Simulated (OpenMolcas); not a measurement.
**PH (SMILES [PH]), step by step**

Aim: a series of 9 runs (ROHF/6-31G*, CASSCF(6,5)/6-31G*, CASPT2(6,5)/6-31G*, CASPT2[IPEA 0](6,5)/6-31G*, SC-NEVPT2(6,5)/6-31G*, PC-NEVPT2(6,5)/6-31G*, MC-PDFT[tPBE](6,5)/6-31G*, MRCI(6,5)/6-31G*, and more) of PH. 

The results are computed with OpenMolcas 26.06.

### Step 1. The structure to begin with

The species is PH (2 atoms), meant as a triplet with charge 0. SMILES: `[PH]`. The P1–H2 distance was set to 2.142 Å, away from the relaxed value.

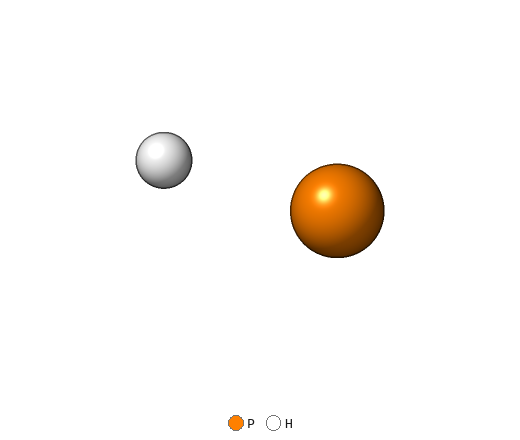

Viewed from a chosen angle; phosphorus orange, hydrogen white.

### Step 2. A single-point energy at ROHF/6-31G(d) (spherical functions) (run 1)

The input, step1.input:

```
* HP Hartree-Fock
>>> EXPORT MOLCAS_PRINT=2
&GATEWAY
BasLib=$CurrDir
Coord
2
angstrom
P        0.000000       0.000000      -0.728720
H        0.000000       0.000000       1.413680
Basis=6-31Gs
Group=NoSym
&SEWARD
&SCF
UHF
Spin=3
PrOrbitals=1 1
&RASSCF
FileOrb=$Project.UnaOrb
Spin=3
Nactel=2 0 0
Inactive=7
Ras2=2
OutOrbitals=Canonical
OrbListing=Nothing
```

The basis set 6-31G* is read from a file made from the Basis Set Exchange's data (not shown).

Run with:

```sh
export MOLCAS_MEM=1860
pymolcas step1.input > step1.log
```

Output:

```text
--- Start Module: gateway ---
[...]
--- Stop Module: gateway /rc=_RC_ALL_IS_WELL_ ---
[...]
      Basis functions           20
[...]
--- Start Module: scf ---
[...]
       Convergence after  21 Iterations
[...]
::    Total SCF energy                               -341.1769044438
[...]
      Total spin, S                                     1.0199491233
[...]
--- Stop Module: scf /rc=_RC_ALL_IS_WELL_ ---
[...]
--- Start Module: rasscf ---
[...]
      Number of active orbitals                  2
[...]
      Spin quantum number                      1.0
[...]
      Active orbitals                            2
[...]
      Number of CSFs                             1
[...]
      Number of root(s) required                 1
[...]
      Convergence after  7 iterations
[...]
      printout of CI-coefficients larger than  0.05 for root  1
      energy=    -341.173883
      conf/sym  11     Coeff  Weight
             1  uu   1.00000 1.00000
      Natural orbitals and occupation numbers for root  1
      sym 1:   1.000000   1.000000
      ************************************************************************************************************************
      *                                                    Final results                                                     *
[...]
::    RASSCF root number  1 Total energy:   -341.17388279
[...]
      Total electronic charge=   16.000000
      Total            charge=   -0.000000
[...]
      Dipole Moment (debye):
      Origin of the operator (angstrom)=    0.0000    0.0000   -0.6612
                   X= -7.6201E-17               Y=  3.4312E-16               Z= -7.7955E-01           Total=  7.7955E-01
      Quadrupole Moment (debye*angstrom):
[...]
--- Stop Module: rasscf /rc=_RC_ALL_IS_WELL_ ---
[...]
```

Run time: 4.5 s. Hardware: 1 thread of AMD EPYC 7R43 (Zen 3), shared host; peak memory 0.37 GiB.

### Step 3. A single-point energy at CASSCF(6,5)/6-31G(d) (spherical functions) (run 2)

The input, step2.input:

```
* HP CASSCF

&gateway
 baslib=$CurrDir
 coord
 2
 angstrom
 P        0.000000       0.000000      -0.728720
 H        0.000000       0.000000       1.413680
 basis=6-31Gs
 group=NoSym

&seward

&rasscf
 fileorb=$CurrDir/step1.RasOrb
 spin=3
 nactel=6 0 0
 inactive=5
 ras2=5
 orblisting=Nothing
```

The basis set 6-31G* is read from a file made from the Basis Set Exchange's data (not shown).

Run with:

```sh
export MOLCAS_MEM=1860
pymolcas step2.input > step2.log
```

Output:

```text
--- Start Module: gateway ---
[...]
--- Stop Module: gateway /rc=_RC_ALL_IS_WELL_ ---
--- Start Module: seward ---
[...]
      Basis functions           20
--- Stop Module: seward /rc=_RC_ALL_IS_WELL_ ---
[...]
--- Start Module: rasscf ---
[...]
      Number of active orbitals                  5
[...]
      Spin quantum number                      1.0
[...]
      Active orbitals                            5
[...]
      Number of CSFs                            45
[...]
      Number of root(s) required                 1
[...]
      Convergence after  9 iterations
[...]
      printout of CI-coefficients larger than  0.05 for root  1
      energy=    -341.222976
      conf/sym  11111     Coeff  Weight
             1  22uu0  -0.93662 0.87725
             8  2uduu  -0.13882 0.01927
            14  2uudu   0.08015 0.00642
            15  2uuud   0.11303 0.01277
            30  20uu2   0.28727 0.08252
      Natural orbitals and occupation numbers for root  1
      sym 1:   1.997508   1.796268   1.000000   1.000000   0.206223
      ************************************************************************************************************************
      *                                                    Final results                                                     *
[...]
::    RASSCF root number  1 Total energy:   -341.22297627
[...]
      Total electronic charge=   16.000000
      Total            charge=   -0.000000
[...]
      Dipole Moment (debye):
      Origin of the operator (angstrom)=    0.0000    0.0000   -0.6612
                   X= -2.2886E-15               Y=  1.0657E-14               Z= -2.7683E-01           Total=  2.7683E-01
      Quadrupole Moment (debye*angstrom):
[...]
--- Stop Module: rasscf /rc=_RC_ALL_IS_WELL_ ---
[...]
```

Run time: 3.3 s. Hardware: 1 thread of AMD EPYC 7R43 (Zen 3), shared host; peak memory 0.37 GiB.

Runs 3 to 8 aren't shown in full; the table further down has their settings and results.

### Step 4. A single-point energy at MRACPF(6,5)/6-31G(d) (spherical functions) (run 9)

The input, step9.input:

```
&GATEWAY
 BasLib=$CurrDir
 Coord
 2
 angstrom
 P        0.000000       0.000000      -0.728720
 H        0.000000       0.000000       1.413680
 Basis=6-31Gs
 Group=NoSym

&SEWARD

&RASSCF
 FileOrb=$CurrDir/step2.RasOrb
 Spin=3
 Nactel=6 0 0
 Inactive=5
 Ras2=5
 OrbListing=Nothing

&MOTRA
 LumOrb
 Frozen=5

&GUGA
 Electrons=6
 Spin=3
 Inactive=0
 Active=5
 CIAll=1

&MRCI
 ACPF
```

The basis set 6-31G* is read from a file made from the Basis Set Exchange's data (not shown).

Run with:

```sh
export MOLCAS_MEM=1860
pymolcas step9.input > step9.log
```

Output:

```text
--- Start Module: gateway ---
[...]
--- Stop Module: gateway /rc=_RC_ALL_IS_WELL_ ---
[...]
      Basis functions           20
[...]
      Number of active orbitals                  5
[...]
      Spin quantum number                      1.0
[...]
      Active orbitals                            5
[...]
      Number of CSFs                            45
[...]
      Number of root(s) required                 1
[...]
      Convergence after  4 iterations
[...]
      printout of CI-coefficients larger than  0.05 for root  1
      energy=    -341.222976
      conf/sym  11111     Coeff  Weight
             1  22uu0  -0.93661 0.87725
             8  2uduu  -0.13882 0.01927
            14  2uudu   0.08015 0.00642
            15  2uuud   0.11303 0.01277
            30  20uu2   0.28727 0.08252
      Natural orbitals and occupation numbers for root  1
      sym 1:   1.997508   1.796268   1.000000   1.000000   0.206224
      ************************************************************************************************************************
      *                                                    Final results                                                     *
[...]
::    RASSCF root number  1 Total energy:   -341.22297627
[...]
      Dipole Moment (debye):
      Origin of the operator (angstrom)=    0.0000    0.0000   -0.6612
                   X=  1.6831E-14               Y=  8.3284E-17               Z= -2.7681E-01           Total=  2.7681E-01
      Quadrupole Moment (debye*angstrom):
[...]
      *** WARNING: Default frozen orbitals is overwritten by user input.
      *** Default values:   5
[...]
--- Start Module: guga ---
[...]
--- Stop Module: guga /rc=_RC_ALL_IS_WELL_ ---
--- Start Module: mrci ---
[...]
       USE THE DEFAULT ACPF G-VALUE GFAC=  0.33333333333333331
[...]
    MR ACPF CALCULATION.
[...]
            REFERENCE CI ENERGY:  -341.22297627
[...]
        ACPF CORRELATION ENERGY:    -0.07512433
                    ACPF ENERGY:  -341.29810060
[...]
      Total electronic charge=   16.000000
      Total            charge=    0.000000
[...]
  ACPF State   1     Total energy:   -341.29810060
[...]
--- Stop Module: mrci /rc=_RC_ALL_IS_WELL_ ---
[...]
```

Wall time 3.6 s (1 thread of AMD EPYC 7R43 (Zen 3), shared host); peak memory 0.37 GiB.

### Step 5. All runs side by side

```
run                                             level   active rule  inactive  energy (Eh)  dipole moment (D) of the reference  wall time
  1                 ROHF/6-31G* (spherical functions)             –         –  -341.173883                                0.78      4.5 s
  2          CASSCF(6,5)/6-31G* (spherical functions)  full valence         5  -341.222976                                0.28      3.3 s
  3          CASPT2(6,5)/6-31G* (spherical functions)  full valence         5  -341.280803                                0.28      3.6 s
  4  CASPT2[IPEA 0](6,5)/6-31G* (spherical functions)  full valence         5  -341.287135                                0.28      3.3 s
  5       SC-NEVPT2(6,5)/6-31G* (spherical functions)  full valence         5  -341.280344                                0.28      3.3 s
  6       PC-NEVPT2(6,5)/6-31G* (spherical functions)  full valence         5  -341.280741                                0.28      3.6 s
  7   MC-PDFT[tPBE](6,5)/6-31G* (spherical functions)  full valence         5  -341.619384                                0.28      3.6 s
  8            MRCI(6,5)/6-31G* (spherical functions)  full valence         5  -341.295853                                0.28      3.6 s
  9          MRACPF(6,5)/6-31G* (spherical functions)  full valence         5  -341.298101                                0.28      3.6 s
```

### Step 6. Results

| quantity | value |
| --- | --- |
| run 9, MRACPF(6,5)/6-31G*: total energy | -341.29810 Eh |
| run 9, MRACPF(6,5)/6-31G*: dipole moment (CASSCF density) | 0.28 D |

What this shows: Below the ROHF energy at the same shape and in the same basis (6-31G*): CASSCF(6,5) -49.1 mEh; CASPT2(6,5) -106.9 mEh; CASPT2[IPEA 0](6,5) -113.3 mEh; SC-NEVPT2(6,5) -106.5 mEh; PC-NEVPT2(6,5) -106.9 mEh; MRCI(6,5) -122.0 mEh. Active-space methods hold only the correlation inside their space unless a perturbation or CI step follows. All runs together took 32 s, the longest 4.5 s.
